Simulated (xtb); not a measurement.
# GFN2-xTB run of C2H5AlFN (SMILES N/C=[CH]/[AlH][F])

Aim: a geometry optimisation of C2H5AlFN. 

Program for the calculation: xtb 6.7.1.

4 further runs of the same task are left out: 4 set aside as unsound or not needed.

## (1) The system as given

The species is C2H5AlFN (10 atoms), meant as a singlet with charge 0. As SMILES, `N/C=[CH]/[AlH][F]`. The shape comes from GFN2-xTB, which is rough for such elements, and wasn't checked as a minimum. This is one conformer, not always the lowest. The run starts from this shape.

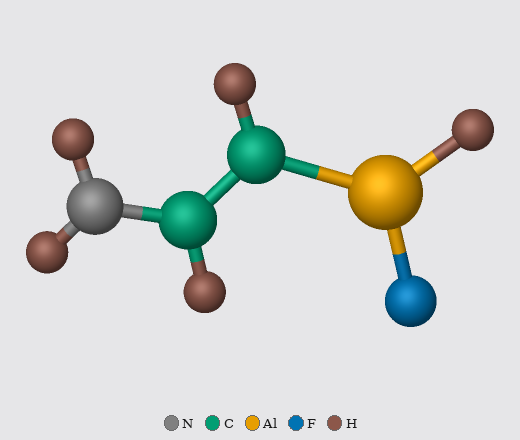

The structure, seen from a chosen angle (nitrogen grey, carbon teal, aluminium amber, fluorine blue, hydrogen brown).

## (2) A structure relaxation at GFN2-xTB

File input.xyz:

```xyz
10
C2H5AlFN
N     -0.40230     1.04279     1.71736
C     -0.41971     0.28978     0.57629
C      0.64954    -0.01027    -0.18816
Al     0.40350    -1.18868    -1.72030
F     -1.09190    -1.77766    -2.10954
H      0.43173     1.57584     1.90618
H     -1.26256     1.43180     2.06075
H     -1.39580    -0.12140     0.33905
H      1.60160     0.42898     0.10603
H      1.48590    -1.67120    -2.68766
```

Command:

```sh
$ xtb input.xyz --opt vtight -P 1 > xtb.out 2> xtb.err
```

Output:

```text
* xtb version 6.7.1
   ID    Z sym.   atoms
    1    7 N      1
    2    6 C      2, 3
    3   13 Al     4
    4    9 F      5
    5    1 H      6-10

           -------------------------------------------------
          |                Calculation Setup                |
           -------------------------------------------------

          program call               : xtb input.xyz --opt vtight -P 1
          coordinate file            : input.xyz
          omp threads                :                     1

           -------------------------------------------------
          |                 G F N 2 - x T B                 |
           -------------------------------------------------

      * Hamiltonian:
        H0-scaling (s, p, d)           1.850000    2.230000    2.230000
        zeta-weighting                 0.500000
      * Dispersion:
        s8                             2.700000
        a1                             0.520000
        a2                             5.000000
        s9                             5.000000
      * Repulsion:
        kExp                           1.500000    1.000000
        rExp                           1.000000
      * Coulomb:
        alpha                          2.000000
        third order                    shell-resolved
        anisotropic                    true
        a3                             3.000000
        a5                             4.000000
        cn-shift                       1.200000
        cn-exp                         4.000000
        max-rad                        5.000000

          ...................................................
          :                      SETUP                      :
          :.................................................:
          :  # basis functions                  31          :
          :  # atomic orbitals                  30          :
          :  # shells                           16          :
          :  # electrons                        28          :
          :  max. iterations                   250          :
          :  Hamiltonian                  GFN2-xTB          :
          :  restarted?                      false          :
          :  GBSA solvation                  false          :
          :  PC potential                    false          :
          :  electronic temp.          300.0000000     K    :
          :  accuracy                    1.0000000          :
          :  -> integral cutoff          0.2500000E+02      :
          :  -> integral neglect         0.1000000E-07      :
          :  -> SCF convergence          0.1000000E-05 Eh   :
          :  -> wf. convergence          0.1000000E-03 e    :
          :  Broyden damping             0.4000000          :
          :  net charge                          0          :
          :  unpaired electrons                  0          :
          ...................................................

 iter      E             dE          RMSdq      gap      omega  full diag
   1    -15.6457676 -0.156458E+02  0.146E+01    3.08       0.0  T
   2    -15.7282758 -0.825081E-01  0.831E+00    3.97       1.0  T
   3    -15.6716870  0.565888E-01  0.474E+00    3.75       1.0  T
[... 10 lines of this table left out ...]
  14    -15.7730455 -0.797407E-10  0.103E-04    4.17     306.4  T

   *** convergence criteria satisfied after 14 iterations ***

         #    Occupation            Energy/Eh            Energy/eV
      -------------------------------------------------------------
         1        2.0000           -0.7850989             -21.3636
       ...           ...                  ...                  ...
         8        2.0000           -0.4874200             -13.2634
         9        2.0000           -0.4861630             -13.2292
        10        2.0000           -0.4704144             -12.8006
[... 8 lines of this table left out ...]
        19                         -0.0659531              -1.7947
       ...                                ...                  ...
        30                          1.1671643              31.7602
      -------------------------------------------------------------
                  HL-Gap            0.1532228 Eh            4.1694 eV
             Fermi-level           -0.2868545 Eh           -7.8057 eV

 SCC (total)                   0 d,  0 h,  0 min,  0.012 sec
 SCC setup                      ...        0 min,  0.000 sec (  1.033%)
 Dispersion                     ...        0 min,  0.000 sec (  0.567%)
 classical contributions        ...        0 min,  0.000 sec (  0.203%)
 integral evaluation            ...        0 min,  0.002 sec ( 14.415%)
 iterations                     ...        0 min,  0.006 sec ( 53.392%)
 molecular gradient             ...        0 min,  0.003 sec ( 29.132%)
 printout                       ...        0 min,  0.000 sec (  1.134%)

[... 3 lines left out ...]
         :: total energy             -15.602222729199 Eh    ::
[... 39 lines left out ...]
          :   energy convergence         0.1000000E-06 Eh   :
          :   grad. convergence          0.2000000E-03 Eh/α :
[... 26 lines left out ...]
 * total energy  :   -15.6022227 Eh     change       -0.1904432E-10 Eh
[... 17 lines left out ...]
 * total energy  :   -15.6022230 Eh     change       -0.2215288E-06 Eh
[... 17 lines left out ...]
 * total energy  :   -15.6022228 Eh     change        0.1060371E-06 Eh
[... 17 lines left out ...]
 * total energy  :   -15.6022233 Eh     change       -0.4433181E-06 Eh
[... 16 lines left out ...]
 * total energy  :   -15.6022234 Eh     change       -0.8540646E-07 Eh
[... 4 lines left out ...]
   *** GEOMETRY OPTIMIZATION CONVERGED AFTER 5 ITERATIONS ***
[... 2 lines left out ...]
 total energy gain   :        -0.0000006 Eh       -0.0004 kcal/mol
[... 15 lines left out ...]
 final structure:
[... 34 lines left out ...]
          |                Final Singlepoint                |
[... 18 lines left out ...]
          :  -> SCF convergence          0.1000000E-05 Eh   :
          :  -> wf. convergence          0.1000000E-03 e    :
[... 10 lines left out ...]
   *** convergence criteria satisfied after 3 iterations ***
[... 16 lines left out ...]
 SCC (total)                   0 d,  0 h,  0 min,  0.007 sec
 SCC setup                      ...        0 min,  0.000 sec (  1.649%)
 Dispersion                     ...        0 min,  0.000 sec (  0.603%)
 classical contributions        ...        0 min,  0.000 sec (  0.219%)
 integral evaluation            ...        0 min,  0.002 sec ( 23.438%)
 iterations                     ...        0 min,  0.002 sec ( 27.207%)
 molecular gradient             ...        0 min,  0.003 sec ( 44.523%)
 printout                       ...        0 min,  0.000 sec (  2.134%)

         :::::::::::::::::::::::::::::::::::::::::::::::::::::
         ::                     SUMMARY                     ::
         :::::::::::::::::::::::::::::::::::::::::::::::::::::
         :: total energy             -15.602223373451 Eh    ::
         :: gradient norm              0.000078119096 Eh/a0 ::
         :: HOMO-LUMO gap              4.171537518666 eV    ::
         ::.................................................::
         :: SCC energy               -15.773027313716 Eh    ::
         :: -> isotropic ES            0.047854170363 Eh    ::
         :: -> anisotropic ES          0.005795863910 Eh    ::
         :: -> anisotropic XC          0.000376270932 Eh    ::
         :: -> dispersion             -0.004724392579 Eh    ::
         :: repulsion energy           0.170803940264 Eh    ::
         :: add. restraining           0.000000000000 Eh    ::
         :: total charge               0.000000000000 e     ::
         :::::::::::::::::::::::::::::::::::::::::::::::::::::

           -------------------------------------------------
          |                Property Printout                |
           -------------------------------------------------

    * Orbital Energies and Occupations

         #    Occupation            Energy/Eh            Energy/eV
      -------------------------------------------------------------
         1        2.0000           -0.7850776             -21.3630
         2        2.0000           -0.6442841             -17.5319
         3        2.0000           -0.6009388             -16.3524
[... 21 lines of this table left out ...]
        25                          0.2475132               6.7352
       ...                                ...                  ...
        30                          1.1679482              31.7815
      -------------------------------------------------------------
                  HL-Gap            0.1533012 Eh            4.1715 eV
             Fermi-level           -0.2867787 Eh           -7.8036 eV

     #   Z          covCN         q      C6AA      α(0)
     1   7 N        2.635    -0.253    26.591     7.659
     2   6 C        2.877     0.050    26.884     8.500
     3   6 C        2.751    -0.195    33.118     9.423
[... 6 lines of this table left out ...]
    10   1 H        0.885    -0.130     6.785     4.077

 Mol. C6AA /au·bohr⁶  :       1356.931607
 Mol. C8AA /au·bohr⁸  :      47436.270115
 Mol. α(0) /au        :         62.470889

Wiberg/Mayer (AO) data.
largest (>0.10) Wiberg bond orders for each atom

 ---------------------------------------------------------------------------
     #   Z sym  total        # sym  WBO       # sym  WBO       # sym  WBO
 ---------------------------------------------------------------------------
     1   7 N    3.313 --     2 C    1.204     7 H    0.956     6 H    0.952
                             3 C    0.142
     2   6 C    3.969 --     3 C    1.684     1 N    1.204     8 H    0.942
                             4 Al   0.132
     3   6 C    3.936 --     2 C    1.684     4 Al   1.075     9 H    0.930
                             1 N    0.142
     4  13 Al   3.466 --     5 F    1.249     3 C    1.075    10 H    0.889
                             2 C    0.132
     5   9 F    1.299 --     4 Al   1.249
     6   1 H    0.973 --     1 N    0.952
     7   1 H    0.974 --     1 N    0.956
     8   1 H    0.997 --     2 C    0.942
     9   1 H    0.999 --     3 C    0.930
    10   1 H    0.981 --     4 Al   0.889
 ---------------------------------------------------------------------------

Topologies differ in total number of bonds
Writing topology from bond orders to xtbtopo.mol

molecular dipole:
                 x           y           z       tot (Debye)
 q only:        0.104       0.922       1.044
   full:        0.073       1.181       1.150       4.195
molecular quadrupole (traceless):
                xx          xy          yy          xz          yz          zz
 q only:        0.519      -2.236       0.424      -2.502      -1.496      -0.943
  q+dip:        1.682      -2.221       0.168      -3.241       0.816      -1.851
   full:        0.112      -2.743       2.242      -2.106      -2.828      -2.354

           -------------------------------------------------
          |                Geometry Summary                 |
           -------------------------------------------------

      molecular mass/u    :       89.0478205
   center of mass at/Å    :       -0.1330189      -0.5190220      -0.6283856
  moments of inertia/u·Å² :        0.4500752E+02   0.2864410E+03   0.3312464E+03
rotational constants/cm⁻¹ :        0.3745515E+00   0.5885202E-01   0.5089152E-01

 * 8 selected distances

     #   Z          #   Z                                           value/Å
     1   7 N        2   6 C                                       1.3670964
     2   6 C        3   6 C                                       1.3483153
     4  13 Al       5   9 F                                       1.6535981 (max)
     1   7 N        6   1 H                                       1.0076111
     1   7 N        7   1 H                                       1.0049594 (min)
     2   6 C        8   1 H                                       1.0854628
     3   6 C        9   1 H                                       1.0888827
     4  13 Al      10   1 H                                       1.5295746

 * 6 distinct bonds (by element types)

   Z      Z             #   av. dist./Å        max./Å        min./Å
   1 H    6 C           2     1.0871727     1.0888827     1.0854628
   6 C    6 C           1     1.3483153     1.3483153     1.3483153
   1 H    7 N           2     1.0062852     1.0076111     1.0049594
   6 C    7 N           1     1.3670964     1.3670964     1.3670964
   1 H   13 Al          1     1.5295746     1.5295746     1.5295746
   9 F   13 Al          1     1.6535981     1.6535981     1.6535981

optimized geometry written to: xtbopt.xyz

           -------------------------------------------------
          | TOTAL ENERGY              -15.602223373451 Eh   |
          | GRADIENT NORM               0.000078119096 Eh/α |
          | HOMO-LUMO GAP               4.171537518666 eV   |
           -------------------------------------------------

------------------------------------------------------------------------
------------------------------------------------------------------------
 total:
 * wall-time:     0 d,  0 h,  0 min,  0.082 sec
 *  cpu-time:     0 d,  0 h,  0 min,  0.082 sec
 * ratio c/w:     0.998 speedup
 SCF:
 * wall-time:     0 d,  0 h,  0 min,  0.012 sec
 *  cpu-time:     0 d,  0 h,  0 min,  0.012 sec
 * ratio c/w:     1.000 speedup
 ANC optimizer:
 * wall-time:     0 d,  0 h,  0 min,  0.050 sec
 *  cpu-time:     0 d,  0 h,  0 min,  0.050 sec
 * ratio c/w:     0.998 speedup
```

Standard error:

```text
normal termination of xtb
```

Run time: 0.12 s. Hardware: 1 thread of Intel Xeon at 2.70GHz, shared host.

Step by step:

```
step  energy from the first frame kept (eV)
   0                                 0.0000
   1                                 0.0000
   2                                 0.0000
   3                                 0.0000
   4                                 0.0000
```

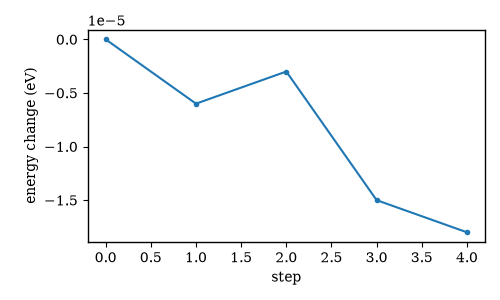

Energy along the run.

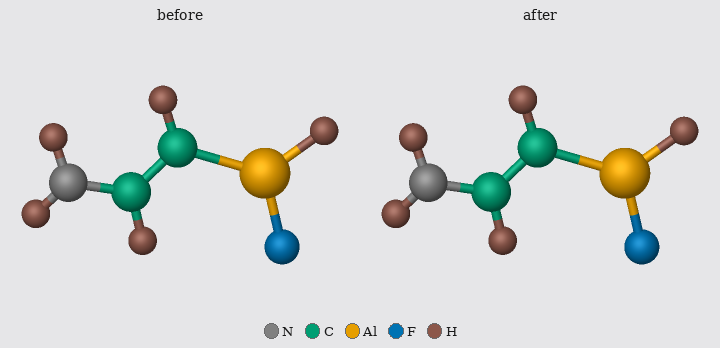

Before and after, at one scale.

After the run. Bond lengths: N1–C2 1.367 Å, C2–C3 1.348 Å, C3–Al4 1.948 Å, Al4–F5 1.654 Å, N1–H6 1.008 Å, N1–H7 1.005 Å, C2–H8 1.085 Å, C3–H9 1.089 Å, Al4–H10 1.530 Å. Some angles: N1–C2–C3 125.9°, C2–C3–Al4 118.6°, C3–Al4–F5 120.9°, N1–C2–H8 113.7°, C3–C2–H8 120.3°, C2–N1–H6 117.3°, C2–N1–H7 119.2°, C2–C3–H9 116.8°, Al4–C3–H9 124.6°, C3–Al4–H10 126.8°.

## (3) What came out

Level: GFN2-xTB.

| quantity | value |
| --- | --- |
| total energy at the end | -15.60222 Eh |
| dipole moment | 4.20 D |
| HOMO energy | -9.89 eV |
| LUMO energy | -5.72 eV |
| HOMO–LUMO gap | 4.17 eV |
| dispersion energy | -12.40 kJ/mol |
| mean polarisability (D4 model) | 62.5 bohr³ |

At the final geometry: Bond lengths: N1–C2 1.367 Å, C2–C3 1.348 Å, C3–Al4 1.948 Å, Al4–F5 1.654 Å, N1–H6 1.008 Å, N1–H7 1.005 Å, C2–H8 1.085 Å, C3–H9 1.089 Å, Al4–H10 1.530 Å. Some angles: N1–C2–C3 125.9°, C2–C3–Al4 118.6°, C3–Al4–F5 120.9°, N1–C2–H8 113.7°, C3–C2–H8 120.3°, C2–N1–H6 117.3°, C2–N1–H7 119.2°, C2–C3–H9 116.8°, Al4–C3–H9 124.6°, C3–Al4–H10 126.8°. The optimisation took 5 steps and changed the energy by -0.000 eV.
